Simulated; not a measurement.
Geometry relaxation of Mg$_{2}$CdS$_{3}$

The run: geometry relaxation of Mg$_{2}$CdS$_{3}$ (6 atoms in the cell). Method and program: DFT, r2SCAN+rVV10, plane waves, PAW, no spin polarisation.

The structure was built on a prototype by a generator; it need not be a known phase. The geometry comes from this level: PBEsol.

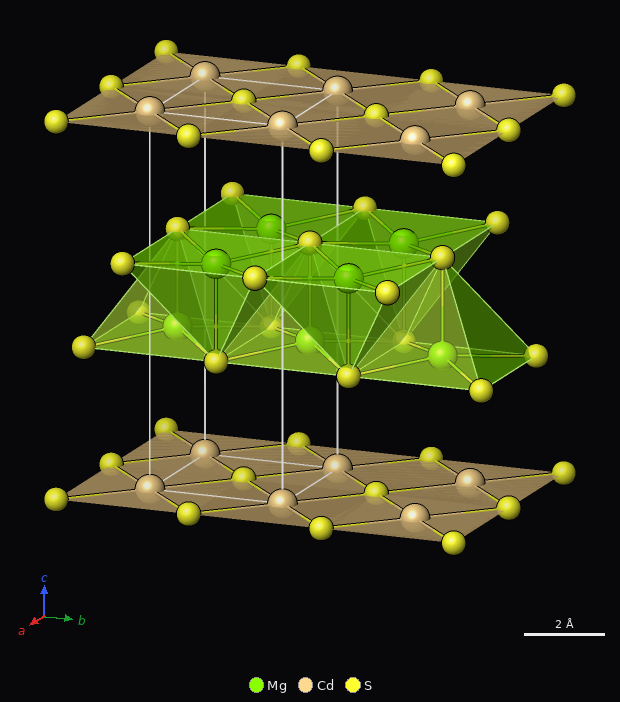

**Figure 1.** The input geometry (polyhedral view of the cell of the calculation, repeated 1 × 2 × 1, seen slightly off an axis; polyhedra are completed across the faces of the cell). An atom can appear more than once, as a periodic image.

Input file:
```yaml
crystal:
  lattice:
    - [3.5949945437, 0.0, 0.0]
    - [0.0, 3.5949945437, 0.0]
    - [0.0, 0.0, 9.8104829262]
  atoms:
    - { symbol: Mg, position: [0.0, 0.5, 0.6158815662] }
    - { symbol: Mg, position: [0.5, 0.0, 0.3841184338] }
    - { symbol: Cd, position: [0.0, 0.0, 0.0] }
    - { symbol: S, position: [0.5, 0.5, 0.0] }
    - { symbol: S, position: [0.0, 0.5, 0.3565673235] }
    - { symbol: S, position: [0.5, 0.0, 0.6434326765] }
kpoints:
  mp_grid: { grid: [6, 6, 2] }
hamiltonian:
  xc: r2scan
  dispersion: rvv10
scf:
  occupations: { method: fermi_dirac, width: 0.03 }
relax:
  f_tol: 0.01
  cell: {}
  max_steps: 120
```

Run as:
```bash
dft run input.yaml --threads 2 --pin off --max-ram 2211MiB --backend cpu --events-out ev --progress --plain --runs-dir out
```

What the program printed:
```
Engine: dft, x86_64-unknown-linux-gnu
Pseudopotentials: kind: paw
Pseudopotential: Mg, paw, valence charge 10, recommended cutoff 500 eV (meta_gga), Mg.paw
Pseudopotential: Cd, paw, valence charge 20, recommended cutoff 500 eV (meta_gga), Cd.paw
Pseudopotential: S, paw, valence charge 6, recommended cutoff 500 eV (meta_gga), S.paw
Functional definition: r2SCAN+rVV10
  parameter k0 = 0.174
  parameter k1 = 0.065
  parameter a1 = 4.9479
  exchange = r2scan_x(k0 = k0, k1 = k1, a1 = a1)
  correlation = r2scan_c + rvv10(11.95, 0.0093)
Crystal: 6 atoms, lattice volume = 126.791 Å³
Basis set: ecut = 500 eV, 3243 PW (Γ), exchange–correlation on 120×120×320 points (64 copies of the dense FFT grid, shifted against one another)
Bands: 35, of which v1, the nominal top of the filled ones, is band 29 counted from 1 (28 counted from 0)
Symmetry: 8 space group operations
Space group: P-4m2 (ITA 115), of the structure as read, at distance tolerance 5.0e-5 Å
k-points: 20 of 72
Non-local potential: Mg, projectors of the file, l = 0: 3, l = 1: 2, l = 2: 1
Non-local potential: Cd, projectors of the file, l = 0: 3, l = 1: 2, l = 2: 2, l = 3: 1
Non-local potential: S, projectors of the file, l = 0: 2, l = 1: 2, l = 2: 2
PAW form: soft (Blöchl's): semilocal exchange-correlation on the pseudo side does not see the compensation charge
rVV10 density: all electrons in the spheres
PAW frozen core: Mg, regenerated for the run's functional (the file was generated under x = pbe(κ = 0.804, μ = 0.2195149727645171), c = pbe(β = 0.06672455060314922))
PAW frozen core: Cd, regenerated for the run's functional (the file was generated under x = pbe(κ = 0.804, μ = 0.2195149727645171), c = pbe(β = 0.06672455060314922))
PAW frozen core: S, regenerated for the run's functional (the file was generated under x = pbe(κ = 0.804, μ = 0.2195149727645171), c = pbe(β = 0.06672455060314922))
PAW one-centre angular grid: Mg, 302 points (default); XC on 224 Gauss nodes
PAW one-centre angular grid: Cd, 590 points (default); XC on 160 Gauss nodes
PAW one-centre angular grid: S, 302 points (default); XC on 160 Gauss nodes
Initial density: superposition of atomic densities (neutral atoms: chi_scale 0, normalization atom), corrected by the library's trained network
Initial wavefunctions: pseudopotential atomic-orbital guess
Functional: x = r2scan, c = r2scan + rvv10(b = 11.95, C = 0.0093); τ floored in thin density (d = 2e-4 eV/Å³)
SCF iter   1: F=—  HF=-14840.757722 eV  |F-HF|=—  |Δ(HF+E_count)|=         —  Δρ=6.35e-3  dr2=3.01e-2  dr2_τ=3.18e-2  ethr=1.77e-3  ⟨swp⟩=7.2  Hψ=2996  notcnv=0  defer=2
preconditioner: auto → LDOS  [metal: Δε(μ)=0.000 eV  Ē_g=10.977 eV  σ=0.030 eV  W_gap=0.00  n_scr=26 (ndim 8)  ℏωp=19.2 eV  f_vac=0.030  D(μ)=0.93/eV (n_scr^D=2)  β→1.0]
SCF iter   2: F=—  HF=-14840.865433 eV  |F-HF|=—  |Δ(HF+E_count)|=   1.08e-1  Δρ=2.10e-3  dr2=1.36e-2  dr2_τ=1.68e-4  ethr=5.19e-5  ⟨swp⟩=3.0  Hψ=1587  notcnv=0  defer=31
SCF iter   3: F=—  HF=-14840.863221 eV  |F-HF|=—  |Δ(HF+E_count)|=   2.21e-3  Δρ=1.29e-3  dr2=1.09e-2  dr2_τ=9.81e-5  ethr=2.35e-5  ⟨swp⟩=3.2  Hψ=1384  notcnv=0  defer=31
SCF iter   4: F=—  HF=-14840.860459 eV  |F-HF|=—  |Δ(HF+E_count)|=   2.76e-3  Δρ=3.43e-4  dr2=1.97e-4  dr2_τ=9.39e-6  ethr=1.87e-5  ⟨swp⟩=2.2  Hψ=1061  notcnv=0  defer=30
SCF iter   5: F=—  HF=-14840.860418 eV  |F-HF|=—  |Δ(HF+E_count)|=   4.12e-5  Δρ=9.01e-5  dr2=1.66e-5  dr2_τ=3.63e-7  ethr=3.39e-7  ⟨swp⟩=2.0  Hψ=987  notcnv=0  defer=30
SCF iter   6: F=—  HF=-14840.860505 eV  |F-HF|=—  |Δ(HF+E_count)|=   8.69e-5  Δρ=2.81e-5  dr2=9.62e-7  dr2_τ=4.05e-8  ethr=2.86e-8  ⟨swp⟩=2.0  Hψ=1118  notcnv=0  defer=30
SCF iter   7: F=—  HF=-14840.860505 eV  |F-HF|=—  |Δ(HF+E_count)|=   3.69e-8  Δρ=1.01e-5  dr2=1.23e-7  dr2_τ=5.00e-9  ethr=1.66e-9  ⟨swp⟩=2.0  Hψ=952  notcnv=0  defer=30
SCF iter   8: F=-14840.860505 eV  HF=-14840.860505 eV  |F-HF|=1.34e-8  |Δ(HF+E_count)|=   2.15e-8  Δρ=3.38e-6  dr2=1.78e-8  dr2_τ=1.14e-9  ethr=1.72e-10  ⟨swp⟩=4.0  Hψ=2282  notcnv=0
SCF 1 converged in 8 iterations: F = -14840.860505 eV  dr2 = 1.78e-8
  greatest PAW one-centre occupation: 1.002 electrons in one spin orbital (limit 2), on the Cd atom at site 2 (counted from 0), in its partial waves of l = 1
relax step   1: F+E_penalty+E_count = -14840.86050484 eV  Δ(F+E_penalty+E_count) = +0.000e0 eV  max|allowed force component| = 3.811e-2 eV/Å  Δτ_max = 0.0000 Å  P = +0.474 GPa  Ω = 126.791 Å³  (8 SCF iters, dr2 threshold 1.00e-7 eV, accepted)
Crystal: 6 atoms, lattice volume = 127.008 Å³
Basis set: ecut = 500 eV, 3251 PW (Γ), exchange–correlation on 120×120×320 points (64 copies of the dense FFT grid, shifted against one another)
rVV10 density: all electrons in the spheres
Initial density: handed on by an earlier stage of this run
Initial wavefunctions: those handed on with the density
iter 1 solved again at ethr=2.15e-6 eV; its pass at ethr=3.10e-3 eV (dr2=1.25e-3 eV) is discarded
SCF iter   1: F=—  HF=-14840.858433 eV  |F-HF|=—  |Δ(HF+E_count)|=         —  Δρ=1.15e-3  dr2=1.22e-3  dr2_τ=4.09e-3  ethr=2.15e-6  ⟨swp⟩=2.0  Hψ=3750  notcnv=0
preconditioner: auto → LDOS  [metal: Δε(μ)=0.000 eV  Ē_g=10.996 eV  σ=0.030 eV  W_gap=0.00  n_scr=26 (ndim 8)  ℏωp=19.2 eV  f_vac=0.026  D(μ)=0.93/eV (n_scr^D=2)  β→1.0]
SCF iter   2: F=—  HF=-14840.863606 eV  |F-HF|=—  |Δ(HF+E_count)|=   5.17e-3  Δρ=5.95e-4  dr2=2.09e-3  dr2_τ=1.80e-5  ethr=2.10e-6  ⟨swp⟩=2.1  Hψ=1384  notcnv=0
SCF iter   3: F=—  HF=-14840.863075 eV  |F-HF|=—  |Δ(HF+E_count)|=   5.31e-4  Δρ=2.03e-4  dr2=1.70e-4  dr2_τ=3.37e-6  ethr=2.10e-6  ⟨swp⟩=2.0  Hψ=966  notcnv=0
SCF iter   4: F=—  HF=-14840.863150 eV  |F-HF|=—  |Δ(HF+E_count)|=   7.52e-5  Δρ=6.26e-5  dr2=5.62e-6  dr2_τ=3.12e-7  ethr=2.93e-7  ⟨swp⟩=2.0  Hψ=846  notcnv=0
SCF iter   5: F=—  HF=-14840.863150 eV  |F-HF|=—  |Δ(HF+E_count)|=   1.35e-7  Δρ=2.74e-5  dr2=9.62e-7  dr2_τ=4.81e-8  ethr=9.69e-9  ⟨swp⟩=2.0  Hψ=1010  notcnv=0
SCF iter   6: F=-14840.863150 eV  HF=-14840.863150 eV  |F-HF|=9.84e-8  |Δ(HF+E_count)|=   1.02e-7  Δρ=1.10e-5  dr2=1.35e-7  dr2_τ=6.85e-9  ethr=1.03e-9  ⟨swp⟩=4.0  Hψ=2279  notcnv=0
SCF 2 converged in 6 iterations: F = -14840.863150 eV  dr2 = 1.35e-7
relax step   2: F+E_penalty+E_count = -14840.86314988 eV  Δ(F+E_penalty+E_count) = -2.645e-3 eV  max|allowed force component| = 1.046e-2 eV/Å  Δτ_max = 0.0163 Å  P = -0.035 GPa  Ω = 127.008 Å³  energy of the carried Pulay correction = -4.933e-5 eV  (6 SCF iters, dr2 threshold 6.00e-7 eV, accepted)
Crystal: 6 atoms, lattice volume = 126.621 Å³
rVV10 density: all electrons in the spheres
iter 1 solved again at ethr=8.40e-8 eV; its pass at ethr=3.10e-3 eV (dr2=4.87e-5 eV) is discarded
SCF iter   1: F=—  HF=-14840.862548 eV  |F-HF|=—  |Δ(HF+E_count)|=         —  Δρ=2.18e-4  dr2=5.11e-5  dr2_τ=7.20e-4  ethr=8.40e-8  ⟨swp⟩=3.0  Hψ=3565  notcnv=0
preconditioner: auto → LDOS  [metal: Δε(μ)=0.001 eV  Ē_g=11.002 eV  σ=0.030 eV  W_gap=0.00  n_scr=26 (ndim 8)  ℏωp=19.2 eV  f_vac=0.026  D(μ)=0.93/eV (n_scr^D=2)  β→1.0]
SCF iter   2: F=—  HF=-14840.863304 eV  |F-HF|=—  |Δ(HF+E_count)|=   7.56e-4  Δρ=1.69e-4  dr2=1.14e-4  dr2_τ=1.19e-6  ethr=8.40e-8  ⟨swp⟩=2.2  Hψ=1368  notcnv=0
SCF iter   3: F=—  HF=-14840.863271 eV  |F-HF|=—  |Δ(HF+E_count)|=   3.31e-5  Δρ=5.49e-5  dr2=3.74e-6  dr2_τ=1.68e-7  ethr=8.40e-8  ⟨swp⟩=2.0  Hψ=879  notcnv=0
SCF iter   4: F=—  HF=-14840.863376 eV  |F-HF|=—  |Δ(HF+E_count)|=   1.05e-4  Δρ=1.68e-5  dr2=5.15e-7  dr2_τ=4.98e-8  ethr=6.45e-9  ⟨swp⟩=2.0  Hψ=1282  notcnv=0
SCF iter   5: F=—  HF=-14840.863376 eV  |F-HF|=—  |Δ(HF+E_count)|=   3.57e-8  Δρ=6.05e-6  dr2=6.94e-8  dr2_τ=2.21e-9  ethr=8.88e-10  ⟨swp⟩=2.0  Hψ=986  notcnv=0
SCF iter   6: F=-14840.863376 eV  HF=-14840.863376 eV  |F-HF|=5.58e-9  |Δ(HF+E_count)|=   7.81e-9  Δρ=2.29e-6  dr2=8.00e-9  dr2_τ=2.51e-10  ethr=3.60e-11  ⟨swp⟩=4.1  Hψ=2278  notcnv=0
SCF 3 converged in 6 iterations: F = -14840.863376 eV  dr2 = 8.00e-9
relax step   3: F+E_penalty+E_count = -14840.86337579 eV  Δ(F+E_penalty+E_count) = -2.259e-4 eV  max|allowed force component| = 8.000e-3 eV/Å  Δτ_max = 0.0061 Å  P = -0.015 GPa  Ω = 126.621 Å³  energy of the carried Pulay correction = +3.852e-5 eV  (6 SCF iters, dr2 threshold 2.09e-8 eV, accepted)
rVV10 density: all electrons in the spheres
Initial wavefunctions: pseudopotential atomic-orbital guess (no wavefunctions were taken with the density)
iter 1 solved again at ethr=9.07e-8 eV; its pass at ethr=3.10e-3 eV (dr2=5.26e-5 eV) is discarded
SCF iter   1: F=—  HF=-14840.863226 eV  |F-HF|=—  |Δ(HF+E_count)|=         —  Δρ=1.04e-5  dr2=2.39e-8  dr2_τ=2.03e-7  ethr=9.07e-8  ⟨swp⟩=3.6  Hψ=4824  notcnv=0
preconditioner: auto → LDOS  [metal: Δε(μ)=0.001 eV  Ē_g=11.001 eV  σ=0.030 eV  W_gap=0.00  n_scr=26 (ndim 8)  ℏωp=19.2 eV  f_vac=0.026  D(μ)=0.93/eV (n_scr^D=2)  β→1.0]
SCF iter   2: F=—  HF=-14840.863341 eV  |F-HF|=—  |Δ(HF+E_count)|=   1.15e-4  Δρ=1.91e-6  dr2=1.63e-8  dr2_τ=2.82e-10  ethr=4.12e-11  ⟨swp⟩=2.7  Hψ=1369  notcnv=0
SCF iter   3: F=—  HF=-14840.863341 eV  |F-HF|=—  |Δ(HF+E_count)|=  9.95e-10  Δρ=1.52e-6  dr2=1.34e-8  dr2_τ=1.81e-10  ethr=2.80e-11  ⟨swp⟩=2.0  Hψ=933  notcnv=0
SCF iter   4: F=—  HF=-14840.863341 eV  |F-HF|=—  |Δ(HF+E_count)|=   2.94e-9  Δρ=6.15e-7  dr2=1.50e-9  dr2_τ=1.72e-11  ethr=2.31e-11  ⟨swp⟩=2.0  Hψ=833  notcnv=0
SCF iter   5: F=—  HF=-14840.863341 eV  |F-HF|=—  |Δ(HF+E_count)|=  3.49e-10  Δρ=1.80e-7  dr2=1.03e-10  dr2_τ=1.24e-12  ethr=2.58e-12  ⟨swp⟩=2.0  Hψ=850  notcnv=0
SCF iter   6: F=-14840.863341 eV  HF=-14840.863341 eV  |F-HF|=3.64e-12  |Δ(HF+E_count)|=  2.55e-11  Δρ=5.17e-8  dr2=3.68e-12  dr2_τ=2.57e-13  ethr=1.00e-12  ⟨swp⟩=4.1  Hψ=2279  notcnv=0
SCF 4 converged in 6 iterations: F = -14840.863341 eV  dr2 = 3.68e-12
relax step   4: F+E_penalty+E_count = -14840.86334053 eV  Δ(F+E_penalty+E_count) = +3.526e-5 eV  max|allowed force component| = 7.970e-3 eV/Å  Δτ_max = 0.0000 Å  P = -0.015 GPa  Ω = 126.621 Å³  stress off target by 3.64e-2 GPa  SCF on the basis re-selected at this cell (its energy is not comparable with the rows above)  (6 SCF iters)
```

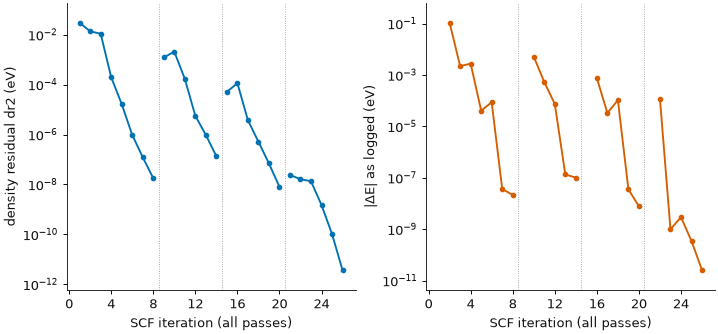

**Figure 2.** Convergence of the self-consistent field: density residual dr2 and size of the energy change against the SCF iteration. The dotted lines part the SCF passes of the relaxation: geometry steps, rejected trials and re-solves on a re-selected basis. The passes take 8, 6, 6 and 6 iterations.

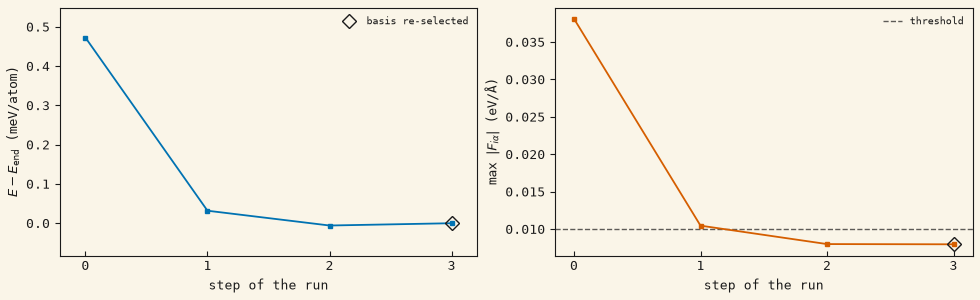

**Figure 3.** Progress of the relaxation, step by step (the first geometry is step 0 here and step 1 in the log).

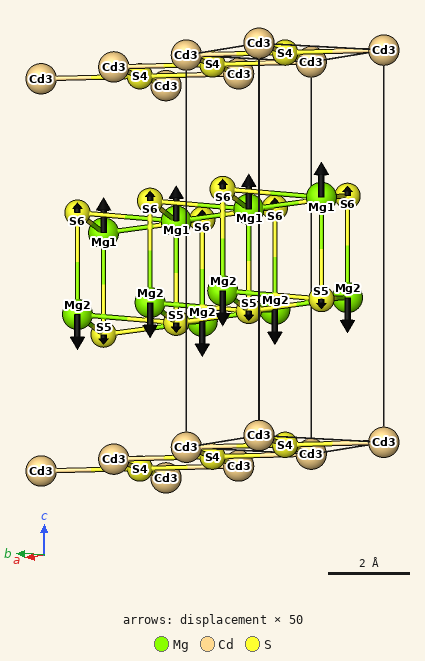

**Figure 4.** The starting structure with the displacements (without the part carried along by the change of the cell) as black arrows, magnified 50 times (ball-and-stick view of the cell of the calculation, repeated 3 × 1 × 1, seen at an oblique angle). The largest moves relative to the cell, 0.018 Å, are those of Mg1 and Mg2. By element the largest moves are Mg 0.018 Å, S 0.005 Å. Cd stays in place. The drawn cell changes as follows: a = b 3.595 → 3.607 Å (+0.3 %), c 9.810 → 9.732 Å (−0.8 %); the volume changes by −0.1 %. Distances before and after: Cd3–S4 2.542 → 2.551 Å, Mg1–S6 2.556 → 2.563 Å. The space group stays P-4m2 (No. 115). After 2 geometry steps the energy has fallen by 0.5 meV per atom. The largest force component goes from 0.038 to 0.008 eV/Å. Pressure: 0.47 GPa at the start and −0.01 GPa at the end. A last SCF at the same geometry on a re-selected plane-wave basis shifts the energy by +0.0 meV per atom. (Atoms are counted from 1 in the order of the input.)

```
basis re-selected at this cell: Δ(F+E_penalty+E_count) = +3.526e-5 eV, ΔP = -0.000 GPa vs the last step (what re-selecting the basis moved, of the pressure what is left beyond the Pulay correction that the steps carried, after the strain that the cell walked since its last selection, with what the two solves' SCF thresholds leave and, on support functions, any second-order correction that the steps lacked; it is no measure of the basis error at this ecutwfc). This SCF's stress stands 3.64e-2 GPa from its target on what of the cell is left free (relax.cell.stress_tol is 5.00e-2 GPa) and its largest allowed force component is 7.97e-3 eV/Å (relax.f_tol is 1.00e-2 eV/Å): within both
SCF converged after 6 iterations
Free energy (F): -14840.863341 eV
Harris-Foulkes:  -14840.863341 eV  (|F-HF|=3.64e-12)
Internal energy: -14840.861030 eV  (E = F + TS)
E sigma→0 (E₀):  -14840.862185 eV
Entropy (-TS):   -0.002311 eV (-0.385 meV/atom)
Fermi energy:    6.858329 eV
--- Per-component energies (eV) ---
  E_band       = -1270.511401
  E_kinetic    = 980.251225
  E_local      = -7800.777942  (includes V_loc(G=0)·N_el)
  E_nonlocal   = 310.668350
  E_hartree    = 3239.541889
  E_xc         = -495.984581
  E_vxc        = -610.003226  (∫ρ·V_xc dr)
  E_paw        = -6528.391292  (= ΣΔE_a)
  E_vpaw       = -665.470497  (= ΣTr[D̂ρ^β])
  E_aug_tail   = 0.000002  (compensation charges beyond the density's cutoff)
  E_vtau       = 35.736996  (kinetic-family band-sum trace: ∫τ·v_τ [+ j·A + Jᵃ·Aᵃ] dr)
  E_ewald      = -4545.222195
  E_core_change = -0.946487  (= ΣΔE_core)
  E_smearing   = -0.002311  (= −TS)
  E_closure    = -0.000000  (closes the sum)
  Σ components = -14840.863341   (vs F -14840.863341, Δ=0.00e0)
--- Forces (eV/Å), atoms counted from 1 ---
  atom   1  Mg    -0.00000000    -0.00000000    -0.00403074
  atom   2  Mg    -0.00000000    -0.00000000     0.00403074
  atom   3  Cd     0.00000000     0.00000000    -0.00000000
  atom   4  S      0.00000000     0.00000000    -0.00000000
  atom   5  S     -0.00000000    -0.00000000     0.00796993
  atom   6  S     -0.00000000    -0.00000000    -0.00796993
  max |Σ_I F_I| component: 3.83e-18 eV/Å
--- Stress (GPa, compression-positive) ---
       -0.003927       0.000000       0.000000
        0.000000      -0.003927       0.000000
        0.000000       0.000000      -0.036421
  P = ⅓ Tr σ = -0.0148 GPa (-0.148 kbar)
--- Relaxed structure (3 steps of the walk, 3 accepted, 1 SCFs on fresh bases) ---
  F+E_penalty+E_count = -14840.86334053 eV   max|allowed force component| = 7.970e-3 eV/Å   (the final SCF, on the basis selected at the relaxed cell)
  cell:  # Å, volume = 126.6211 Å³
    - [3.6069591789629123, 0.0, 4.405907997354216e-33]
    - [0.0, 3.6069591789629123, 0.0]
    - [1.2023407729004497e-32, 0.0, 9.732483506183375]
  atoms:
    - { symbol: Mg, position: [6.858819944021067e-33, 0.49999999999999994, 0.6177232468738812] }
    - { symbol: Mg, position: [0.49999999999999994, 0.0, 0.38227675312611886] }
    - { symbol: Cd, position: [-1.3718058423522723e-32, 0.0, -2.1084395886461046e-81] }
    - { symbol: S, position: [0.49999999999999994, 0.49999999999999994, 4.276423536147513e-50] }
    - { symbol: S, position: [6.858819944021067e-33, 0.49999999999999994, 0.35603622582118755] }
    - { symbol: S, position: [0.49999999999999994, 0.0, 0.6439637741788126] }
```

Trajectory as extended XYZ (Å, eV, eV/Å), 4 frames, from step=1 to step=4:
```
6
Lattice="3.5950 0.0000 0.0000 0.0000 3.5950 0.0000 0.0000 0.0000 9.8105" Properties=species:S:1:pos:R:3:forces:R:3 step=1 energy=-14840.86051 pressure_GPa=0.47
Mg    0.0000    1.7975    6.0421    0.0000   0.0000   0.0381
Mg    1.7975    0.0000    3.7684    0.0000   0.0000  -0.0381
Cd    0.0000    0.0000    0.0000    0.0000   0.0000   0.0000
S     1.7975    1.7975    0.0000    0.0000   0.0000   0.0000
S     0.0000    1.7975    3.4981    0.0000   0.0000   0.0070
S     1.7975    0.0000    6.3124    0.0000   0.0000  -0.0070
6
Lattice="3.6069 0.0000 0.0000 0.0000 3.6069 0.0000 0.0000 0.0000 9.7627" Properties=species:S:1:pos:R:3:forces:R:3 step=2 energy=-14840.86315 pressure_GPa=-0.04
Mg    0.0000    1.8034    6.0289    0.0000   0.0000  -0.0105
Mg    1.8034    0.0000    3.7338    0.0000   0.0000   0.0105
Cd    0.0000    0.0000    0.0000    0.0000   0.0000   0.0000
S     1.8034    1.8034    0.0000    0.0000   0.0000   0.0000
S     0.0000    1.8034    3.4820    0.0000   0.0000  -0.0092
S     1.8034    0.0000    6.2807    0.0000   0.0000   0.0092
6
Lattice="3.6070 0.0000 0.0000 0.0000 3.6070 0.0000 0.0000 0.0000 9.7325" Properties=species:S:1:pos:R:3:forces:R:3 step=3 energy=-14840.86338 pressure_GPa=-0.01
Mg    0.0000    1.8035    6.0120    0.0000   0.0000  -0.0040
Mg    1.8035    0.0000    3.7205    0.0000   0.0000   0.0040
Cd    0.0000    0.0000    0.0000    0.0000   0.0000   0.0000
S     1.8035    1.8035    0.0000    0.0000   0.0000   0.0000
S     0.0000    1.8035    3.4651    0.0000   0.0000   0.0080
S     1.8035    0.0000    6.2674    0.0000   0.0000  -0.0080
6
Lattice="3.6070 0.0000 0.0000 0.0000 3.6070 0.0000 0.0000 0.0000 9.7325" Properties=species:S:1:pos:R:3:forces:R:3 step=4 energy=-14840.86334 pressure_GPa=-0.01
Mg    0.0000    1.8035    6.0120    0.0000   0.0000  -0.0040
Mg    1.8035    0.0000    3.7205    0.0000   0.0000   0.0040
Cd    0.0000    0.0000    0.0000    0.0000   0.0000   0.0000
S     1.8035    1.8035    0.0000    0.0000   0.0000   0.0000
S     0.0000    1.8035    3.4651    0.0000   0.0000   0.0080
S     1.8035    0.0000    6.2674    0.0000   0.0000  -0.0080
```

Results in brief:

```csv
quantity,value
outcome,converged
space group (tolerance 0.01 Å),P-4m2 (115)
electrons treated,58
free energy,−14840.8633 eV
Fermi energy,6.858 eV
pressure,−0.01 GPa
final volume,126.62 Å³
largest force (length of the vector) at the end,0.008 eV/Å
final cell,"a = 3.607 Å, b = 3.607 Å, c = 9.732 Å, α = 90.00°, β = 90.00°, γ = 90.00°"
hardware,"2 threads of Intel Xeon @ 2.50GHz (Skylake/Cascade Lake), 32 GiB of memory available, shared host"
wall time,59 s (CPU time 1.9 min)
peak memory,0.76 GiB
```
